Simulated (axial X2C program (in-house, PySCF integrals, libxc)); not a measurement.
# Run report: AtC⁺, relativistic diatomic calculation

AtC⁺, single determinant with Ω = 0. Computed at this level: PBE0, two-component X2C with atomic mean-field Coulomb and Gaunt terms, At dyall-cv3z, C dyall-v3z (cores contracted) (axial X2C program (in-house, PySCF integrals, libxc)).

Input:
```
{"zs": [85, 6], "q": 1, "bas": ["dyall-cv3z", "dyall-v3z"], "levels": ["PBE0", "HF", "TPSSh"], "cc": true, "r0": 2.22, "thr": -1.0, "nmax": 90, "npts": 10, "nst": 2, "ntry": 6}
```

The line is the task of a batch: nuclear charges, charge, bases, the levels to run, a first guess of the distance and further settings. This report covers PBE0 with spin-orbit coupling. The log is that of the reference distance 2.028 Å, started from orbitals converged before.

Hardware: 1 CPU thread, shared host.

Launched within a batch (the task file carries these settings):
```bash
python <driver script> task.json out
```

Log:
```
two-component X2C + atomic mean field  PBE0
basis functions 190  fitting functions 1075  grid points 5076
iter        total energy     max residual
   1     -22922.313220077     2.00e-05
   2     -22922.313220092     2.41e-05
   3     -22922.313220094     1.83e-05
   4     -22922.313220099     4.69e-06
   5     -22922.313220100     8.18e-07
converged
one-electron -31495.07134885  Coulomb 8888.71458400  exact exchange -104.88139929  xc functional -321.18002409  nuclear repulsion 133.07710926  atomic mean-field constant -22.97214113
```

The points of the curve:

```tsv
R (Å)	E (hartree)	dipole (D; origin at the first atom, positive when the second is positive)	highest filled (eV)	lowest empty (eV)
1.764	−22922.272728	−0.88	−14.96	−9.96
1.845	−22922.296629	−0.47	−15.09	−10.09
1.906	−22922.306769	−0.16	−15.14	−10.18
1.967	−22922.311919	0.16	−15.17	−10.27
2.028	−22922.313220	0.47	−15.05	−10.35
2.099	−22922.311105	0.83	−14.82	−10.43
2.170	−22922.306151	1.17	−14.61	−10.50
2.261	−22922.296990	1.59	−14.35	−10.57
2.373	−22922.283270	2.08	−14.08	−10.69
2.535	−22922.261391	2.73	−13.73	−10.87
```

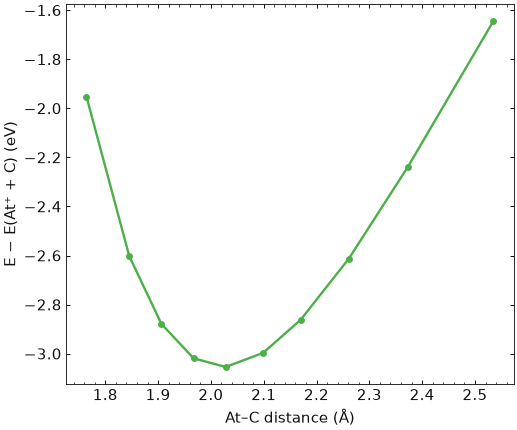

Energy at 10 bond lengths, for one set of occupations held fixed; the line joins the points. A polynomial of degree 6 through 9 points gives rₑ = 2.022 Å, ωₑ = 725.0 cm⁻¹, ωₑxₑ = 3.3 cm⁻¹ and Bₑ = 0.3632 cm⁻¹. The minimum lies 3.05 eV below At⁺ + C, each computed as one determinant at the same level.

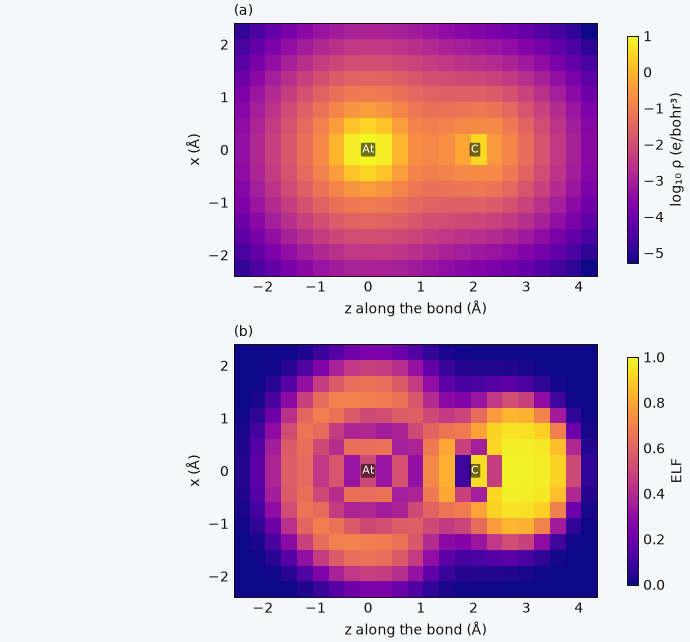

(a) electron density on a logarithmic scale; (b) electron localisation function, in a plane that holds the axis, at 2.03 Å, on points 0.3 Å apart (one half computed, the other mirrored); the structure near the nuclei is finer than these points.

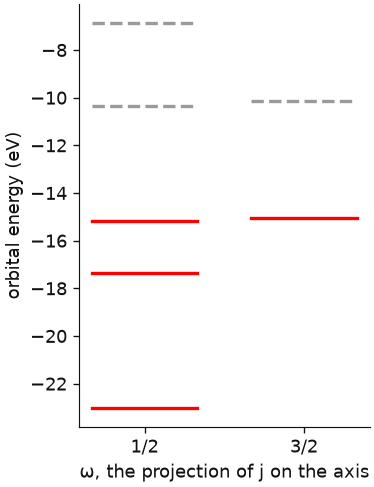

Orbital energies near the frontier at 2.03 Å, filled (solid) and empty (dashed); the Kramers partners at −ω are degenerate and not drawn. The highest filled spinor (3/2; 61 % At p, 36 % C p) lies at −15.05 eV, the lowest empty one (1/2; 78 % C p, 14 % At p) at −10.35 eV.

Key numbers:

- outcome: converged
- bond length rₑ: 2.022 Å
- ωₑ: 725.0 cm⁻¹
- energy at the minimum: −22922.31323 hartree
- depth below the fragments: 3.05 eV
- wall time: 5.1 s
